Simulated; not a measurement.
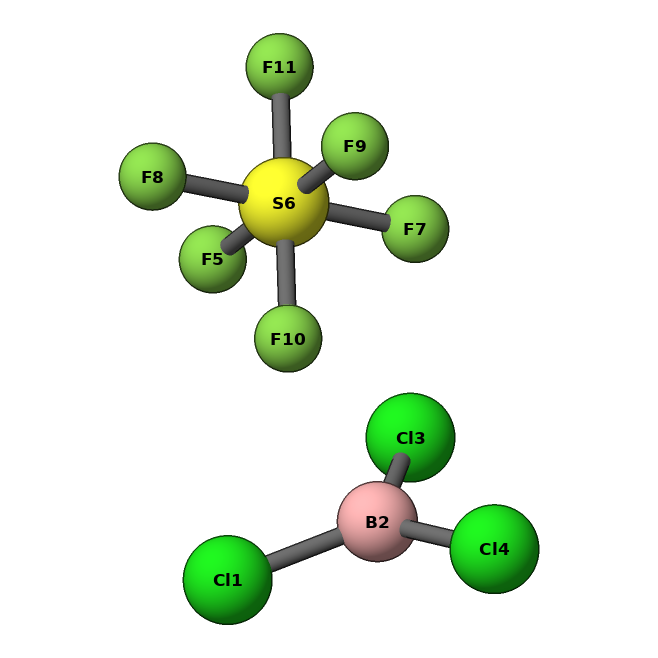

The questions are on Mulliken charges. Computed geometry: PBE-D4/def2-SVP optimisation. No frequency run is at hand to confirm it as a minimum. Properties computed with RKS PBE-D4/def2-SVP.

Give the Mulliken charges atom by atom.

```tsv
atom	value (e)
Cl1	−0.01
B2	−0.02
Cl3	−0.01
Cl4	−0.01
F5	−0.25
S6	1.53
F7	−0.25
F8	−0.25
F9	−0.25
F10	−0.25
F11	−0.25
```

Mulliken values depend strongly on the basis set and can even reverse the polarity of a bond.

Cost: the run behind this (11 atoms in its input) needed 13 s on one NVIDIA H100 GPU, with 11 threads of AMD EPYC 7R13. The host was shared, and the program was a development build.
